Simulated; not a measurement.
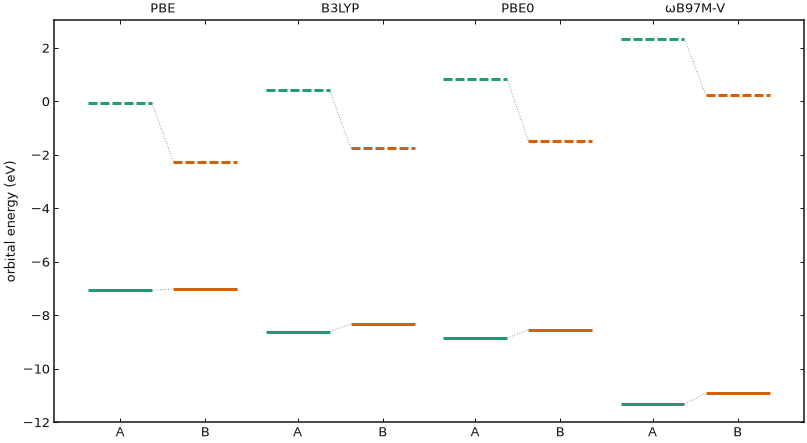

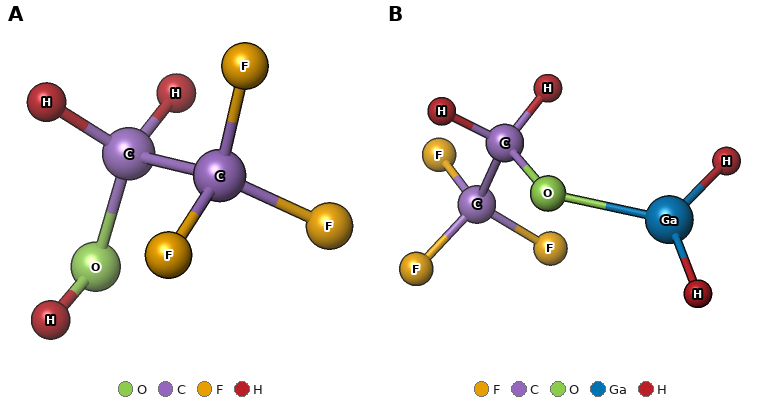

One change: A, C₂H₃F₃O (SMILES OCC(F)(F)F), becomes B, C₂H₄F₃GaO (SMILES FC(F)(F)C[O][GaH2]). H on O is replaced by GaH₂. HOMO (solid) and LUMO (dashed) computed in def2-TZVPP at PBE0-D4/def2-TZVP geometries, both minima by their frequencies, gas phase. Empty levels above zero depend strongly on the basis.

Q: What does the change do to HOMO and LUMO?

A: PBE: the HOMO rises by 0.06 eV, the LUMO falls by 2.18 eV, and the separation goes from 7.00 to 4.75 eV. B3LYP: the HOMO rises by 0.29 eV, the LUMO falls by 2.20 eV, and the separation goes from 9.06 to 6.56 eV. PBE0: the HOMO rises by 0.31 eV, the LUMO falls by 2.31 eV, and the separation goes from 9.70 to 7.07 eV. ωB97M-V: the HOMO rises by 0.42 eV, the LUMO falls by 2.11 eV, and the separation goes from 13.66 to 11.14 eV.

Q: Do the functionals agree on the effect?

A: They agree on the direction for both levels; the HOMO shift lies between 0.06 and 0.42 eV and the LUMO shift between −2.31 and −2.11 eV, while the separations themselves differ by up to 6.7 eV between functionals.

Caveats: one conformer of each flexible molecule.
